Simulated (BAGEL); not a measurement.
**MgCl (SMILES [Mg][Cl]) at CASPT2(9,8)/def2-TZVPPD (density fitting with qzvpp-jkfit)**

Aim: the vertical doublet–quartet gap of MgCl at CASPT2(9,8)/def2-TZVPPD (density fitting with qzvpp-jkfit), from 2 runs. 

The results are computed with BAGEL 1.2.2.

4 further runs of the same task are left out: 4 set aside as unsound or not needed. Runs told in other sessions of the task aren't counted.

### Step 1. The system as given

MgCl: 2 atoms, total charge 0, spin state doublet. As SMILES, `[Mg][Cl]`. The shape is that of a PBE0-D4/def2-TZVP optimisation.

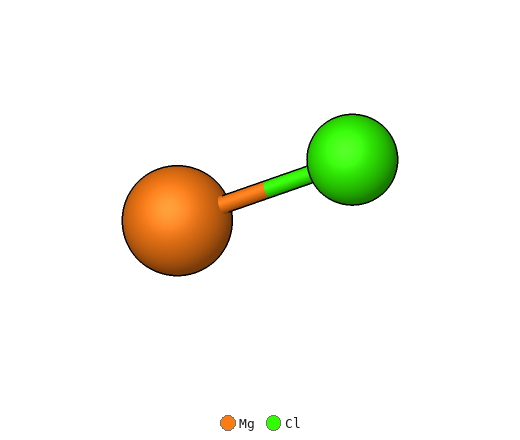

Viewed from a chosen angle; magnesium orange, chlorine green.

### Step 2. A single-point energy at CASPT2(9,8)/def2-TZVPPD (density fitting with qzvpp-jkfit)

input.json

```json
{ "bagel" : [

{
  "title" : "molecule",
  "basis" : "def2-tzvppd.json",
  "df_basis" : "qzvpp-jkfit",
  "angstrom" : true,
  "geometry" : [
    { "atom" : "Mg", "xyz" : [       0.955300,      -0.365300,       0.475300 ] },
    { "atom" : "Cl", "xyz" : [      -0.925900,       0.305200,      -0.471200 ] }
  ]
},

{
  "title" : "hf",
  "charge" : 1
},

{
  "title" : "casscf",
  "nstate" : 1,
  "nact" : 8,
  "nclosed" : 10,
  "charge" : 0,
  "nspin" : 1,
  "maxiter" : 200,
  "natocc" : true
},

{
  "title" : "print",
  "file" : "orbitals.molden",
  "orbitals" : true
},

{
  "title" : "smith",
  "method" : "caspt2",
  "ms" : true,
  "xms" : true,
  "sssr" : true,
  "shift" : 0.0,
  "ncore" : 6
}

]}
```

The basis set def2-TZVPPD is read from a file made from the Basis Set Exchange's data (not shown).

Command:

```
$ BAGEL_NUM_THREADS=1 BAGEL input.json > input.out
```

Log:

```text
* using 1 threads per process

  ===============================================================
  ===============================================================

  *** Geometry ***

  { "atom" : "Mg", "xyz" : [      1.805255,     -0.690317,      0.898187 ] },
  { "atom" : "Cl", "xyz" : [     -1.749697,      0.576744,     -0.890439 ] },

  Number of auxiliary basis functions:      240

  Since a DF basis is specified, we compute 2- and 3-index integrals:
    o Being stored without compression. Storage requirement is 0.014 GB

  Number of basis functions:       86
  Number of electrons      :       29

    * METHOD: MOLECULE                             0.05

  *** RHF ***

  === Nuclear Repulsion ===
    48.8458973309

      * DIIS with orbital gradients will be used.

  === RHF iteration (def2-tzvppd.json) ===
      0       -658.85355108          0.01129083           0.01
      1       -658.89872015          0.00535579           0.02
      2       -658.90851577          0.00054421           0.02
      3       -658.90873922          0.00011896           0.02
      4       -658.90875255          0.00002863           0.02
      5       -658.90875361          0.00001122           0.02
      6       -658.90875378          0.00000321           0.02
      7       -658.90875379          0.00000079           0.02
      8       -658.90875379          0.00000022           0.02
      9       -658.90875379          0.00000007           0.02
     10       -658.90875379          0.00000002           0.02
     11       -658.90875379          0.00000001           0.02
    * SCF iteration converged.

    * Permanent dipole moment:
           (   -3.842339,     1.369492,    -1.933220) a.u.

    * METHOD: HF                                   0.26

  ---------------------------
      CASSCF calculation
  ---------------------------

    * nstate   :      1
    * nclosed  :     10
    * nact     :      8
    * nvirt    :     68
  === CASSCF iteration (def2-tzvppd.json) ===

    * Using the second-order algorithm

      0  0      -659.18371376     7.23e-03      0.03

      1  0      -659.19586599     1.32e-03      0.15

      2  0      -659.22138187     1.55e-03      0.15

      3  0      -659.23200325     5.75e-04      0.16

      4  0      -659.24132278     9.94e-04      0.16

      5  0      -659.24480190     5.34e-04      0.18

      6  0      -659.24508270     1.85e-04      0.18

      7  0      -659.24509352     4.89e-05      0.19

      8  0      -659.24509408     1.19e-05      0.19

      9  0      -659.24509412     2.92e-06      0.19

     10  0      -659.24509413     7.40e-07      0.19

     11  0      -659.24509413     2.00e-07      0.18

     12  0      -659.24509413     5.80e-08      0.18

     13  0      -659.24509413     1.81e-08      0.17

     14  0      -659.24509413     5.97e-09      0.16

    * Second-order optimization converged. *

     guess   0:   closed 1111....             open ....1...

  === FCI iteration ===

      0  0      -659.18875697     5.23e-03      0.00
      1  0      -659.24264125     1.36e-03      0.00
      2  0      -659.24502101     2.40e-04      0.00
      3  0      -659.24508960     5.35e-05      0.00
      4  0      -659.24509383     1.35e-05      0.00
      5  0      -659.24509411     2.98e-06      0.00
      6  0      -659.24509413     5.54e-07      0.00
      7  0      -659.24509413     1.46e-07      0.00
      8  0      -659.24509413     4.18e-08      0.00
      9  0      -659.24509413     1.03e-08      0.00
     10  0      -659.24509413     2.54e-09      0.00
     11  0      -659.24509413     6.74e-10      0.00
     12  0      -659.24509413     1.85e-10      0.00
     13  0 *    -659.24509413     3.49e-11      0.00

     * ci vector, state   0, <S^2> = 0.7500
       2222a...    -0.9849404742
       222.a2..    -0.0575541191

    * METHOD: CASSCF                               2.51

    * METHOD: PRINT                                0.01

  === SMITH program ===

    * freezing 6 orbitals

    * Approximate memory requirement for SMITH calulation per MPI process:
      o Storage requirement for T-amplitude, lambda, and residual is 0.01 GB
      o Storage requirement for MO integrals is 0.01 GB
    * Calculating and saving rdm4f

    * Zeroth order energy : state  0       -4.7641810796

    * CASPT2 iteration is performed using redundant basis

      ---- iteration ----

        0    -0.31672917     0.00594759      0.16
        1    -0.31796403     0.00066847      0.16
        2    -0.31800476     0.00009029      0.16
        3    -0.31800532     0.00001406      0.16
        4    -0.31800534     0.00000250      0.16
        5    -0.31800534     0.00000037      0.16

      -------------------

    * CASPT2 energy : state  0     -659.5630994697
        reference weight              0.9331247680

    * METHOD: SMITH                                1.96

  ===============================================================
```

Run time: 5.1 s. Hardware: 1 thread of Arm Neoverse V2, shared host; peak memory 0.26 GiB.

### Step 3. The quartet at the same level

job.json

```json
{ "bagel" : [

{
  "title" : "molecule",
  "basis" : "def2-tzvppd.json",
  "df_basis" : "qzvpp-jkfit",
  "angstrom" : true,
  "geometry" : [
    { "atom" : "Mg", "xyz" : [       0.955300,      -0.365300,       0.475300 ] },
    { "atom" : "Cl", "xyz" : [      -0.925900,       0.305200,      -0.471200 ] }
  ]
},

{ "title" : "hf", "charge" : 1 },

{ "title" : "casscf", "nstate" : 1, "nact" : 8, "nclosed" : 10, "charge" : 0, "nspin" : 3, "maxiter" : 200, "natocc" : true },

{ "title" : "print", "file" : "orbitals.molden", "orbitals" : true },

{ "title" : "smith", "method" : "caspt2", "ms" : true, "xms" : true, "sssr" : true, "shift" : 0.0, "ncore" : 6 }

]}
```

The basis set def2-TZVPPD is read from a file made from the Basis Set Exchange's data (not shown).

Command:

```
$ BAGEL_NUM_THREADS=1 BAGEL job.json > job.out
```

Log:

```text
* using 1 threads per process

  ===============================================================
  ===============================================================

  *** Geometry ***

  { "atom" : "Mg", "xyz" : [      1.805255,     -0.690317,      0.898187 ] },
  { "atom" : "Cl", "xyz" : [     -1.749697,      0.576744,     -0.890439 ] },

  Number of auxiliary basis functions:      240

  Since a DF basis is specified, we compute 2- and 3-index integrals:
    o Being stored without compression. Storage requirement is 0.014 GB

  Number of basis functions:       86
  Number of electrons      :       29

    * METHOD: MOLECULE                             0.05

  *** RHF ***

  === Nuclear Repulsion ===
    48.8458973309

      * DIIS with orbital gradients will be used.

  === RHF iteration (def2-tzvppd.json) ===
      0       -658.85355108          0.01129083           0.01
      1       -658.89872015          0.00535579           0.02
      2       -658.90851577          0.00054421           0.02
      3       -658.90873922          0.00011896           0.02
      4       -658.90875255          0.00002863           0.02
      5       -658.90875361          0.00001122           0.02
      6       -658.90875378          0.00000321           0.01
      7       -658.90875379          0.00000079           0.02
      8       -658.90875379          0.00000022           0.02
      9       -658.90875379          0.00000007           0.02
     10       -658.90875379          0.00000002           0.02
     11       -658.90875379          0.00000001           0.01
    * SCF iteration converged.

    * Permanent dipole moment:
           (   -3.842339,     1.369492,    -1.933220) a.u.

    * METHOD: HF                                   0.25

  ---------------------------
      CASSCF calculation
  ---------------------------

    * nstate   :      1
    * nclosed  :     10
    * nact     :      8
    * nvirt    :     68
  === CASSCF iteration (def2-tzvppd.json) ===

    * Using the second-order algorithm

      0  0      -658.91643575     2.03e-02      0.03

      1  0      -658.98190104     1.56e-03      0.15

      2  0      -658.98538965     2.87e-04      0.14

      3  0      -658.99292054     5.87e-04      0.14

      4  0      -658.99715736     3.99e-04      0.15

      5  0      -658.99739384     6.86e-05      0.15

      6  0      -658.99741417     2.22e-05      0.14

      7  0      -658.99741783     9.65e-06      0.14

      8  0      -658.99741859     4.67e-06      0.14

      9  0      -658.99741876     2.26e-06      0.14

     10  0      -658.99741879     1.14e-06      0.14

     11  0      -658.99741880     1.10e-06      0.14

     12  0      -658.99741880     2.56e-06      0.15

     13  0      -658.99741881     6.64e-06      0.14
[... 117 lines of this table left out ...]
     72  0      -659.01837009     2.30e-08      0.12

     73  0      -659.01837009     1.97e-08      0.12

     74  0      -659.01837009     1.69e-08      0.12

     75  0      -659.01837009     1.45e-08      0.12

     76  0      -659.01837009     1.24e-08      0.12

     77  0      -659.01837009     1.07e-08      0.11

     78  0      -659.01837009     9.16e-09      0.12

    * Second-order optimization converged. *

     guess   0:   closed 111.....             open ...111..

  === FCI iteration ===

      0  0      -658.98313834     6.50e-03      0.00
      1  0      -659.01763091     1.15e-03      0.00
      2  0      -659.01836312     9.82e-05      0.00
      3  0      -659.01836978     1.95e-05      0.00
      4  0      -659.01837008     3.69e-06      0.00
      5  0      -659.01837009     1.01e-06      0.00
      6  0      -659.01837009     2.82e-07      0.00
      7  0      -659.01837009     6.04e-08      0.00
      8  0      -659.01837009     1.29e-08      0.00
      9  0      -659.01837009     3.36e-09      0.00
     10  0      -659.01837009     7.96e-10      0.00
     11  0      -659.01837009     1.75e-10      0.00
     12  0 *    -659.01837009     4.74e-11      0.00

     * ci vector, state   0, <S^2> = 3.7500
       222aaa..     0.9904197888
       22.aaa2.     0.0609409131

    * METHOD: CASSCF                              10.84

    * METHOD: PRINT                                0.01

  === SMITH program ===

    * freezing 6 orbitals

    * Approximate memory requirement for SMITH calulation per MPI process:
      o Storage requirement for T-amplitude, lambda, and residual is 0.01 GB
      o Storage requirement for MO integrals is 0.01 GB
    * Calculating and saving rdm4f

    * Zeroth order energy : state  0       -5.2350811693

    * CASPT2 iteration is performed using redundant basis

      ---- iteration ----

        0    -0.31280420     0.00449595      0.16
        1    -0.31360521     0.00044836      0.16
        2    -0.31363083     0.00007120      0.16
        3    -0.31363162     0.00002166      0.16
        4    -0.31363174     0.00000594      0.16
        5    -0.31363176     0.00000173      0.16
        6    -0.31363176     0.00000051      0.16

      -------------------

    * CASPT2 energy : state  0     -659.3320018546
        reference weight              0.9292401864

    * METHOD: SMITH                                2.00

  ===============================================================
```

Wall time 14 s (1 thread of Arm Neoverse V2, shared host); peak memory 0.15 GiB.

### Step 4. Summary of results

Level: CASPT2(9,8)/def2-TZVPPD (density fitting with qzvpp-jkfit), 6 core orbitals frozen.

```
                                        quantity          value
                           doublet: total energy  -659.56310 Eh
                           quartet: total energy  -659.33200 Eh
vertical energy of the quartet above the doublet       6.288 eV
```

In words: At this shape the quartet lies 6.29 eV (145 kcal/mol) above the doublet.
